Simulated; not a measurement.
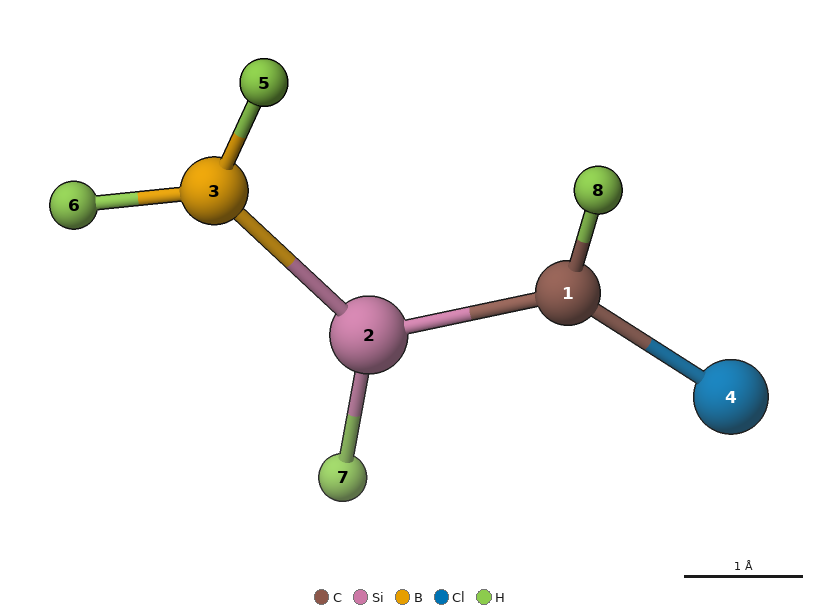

Atoms carry their numbers in the input. Computed geometry: PBE-D4/def2-SVP optimisation. No frequency run is at hand to confirm it as a minimum.

List the bonds and their lengths.

```tsv
bond	length (Å)
C1–Si2	1.771
C1–Cl4	1.719
C1–H8	1.105
Si2–B3	1.948
Si2–H7	1.500
B3–H5	1.216
B3–H6	1.214
```

Time and hardware: a run of the calculation behind this (8 atoms in its input) needed 12 s of wall time on 2 threads of Arm Neoverse V2. The host was shared, so the time is rough. The program was a development build.
